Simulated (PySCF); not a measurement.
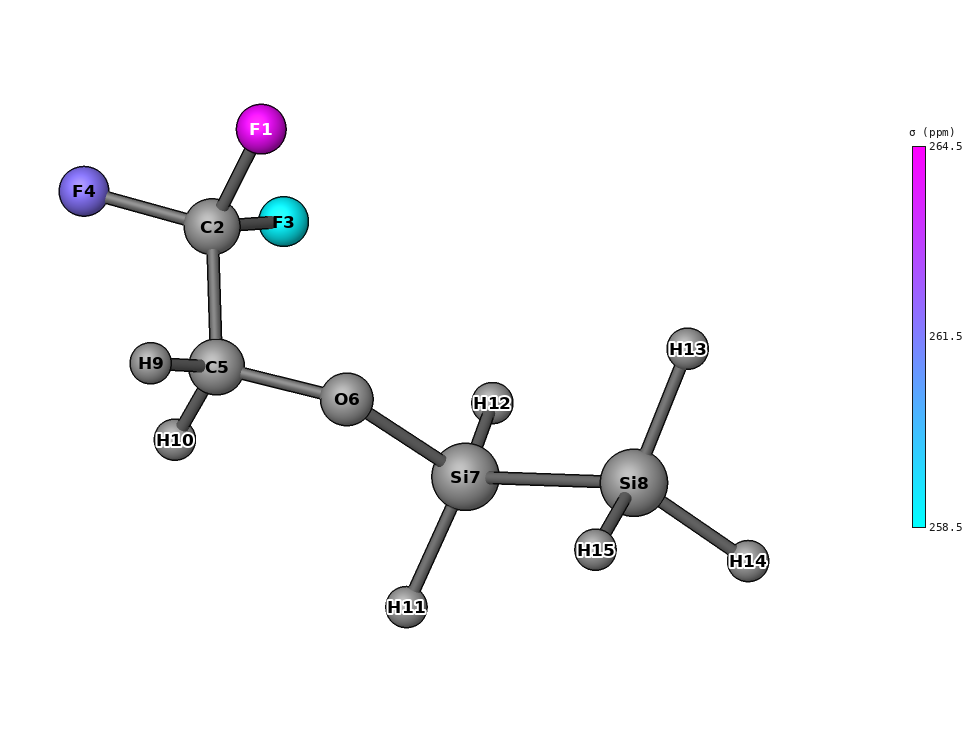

Atoms are coloured by their isotropic NMR shieldings (F only, the others grey). The geometry was computed by an optimisation with GFN2-xTB. No frequency run is at hand to confirm it as a minimum. Level of theory: GIAO PBE0/pcSseg-1 NMR shielding, non-relativistic, gas phase (PySCF 2.14.0).

Give the isotropic NMR shieldings of the F atoms atom by atom.

```csv
atom,σ (ppm)
F1,264.2
F3,258.7
F4,261.7
```

The geometry is semi-empirical. Around Si such bond lengths and angles can be off by a tenth of an ångström or more and by several degrees, and values that hang on the shape move with them.

Run time: the PBE0/pcSseg-1 NMR shielding run behind this (15 atoms in its input) took 48 s of wall time on one thread of Arm Neoverse N1, with a peak memory of 0.82 GiB. The host was shared with other jobs.
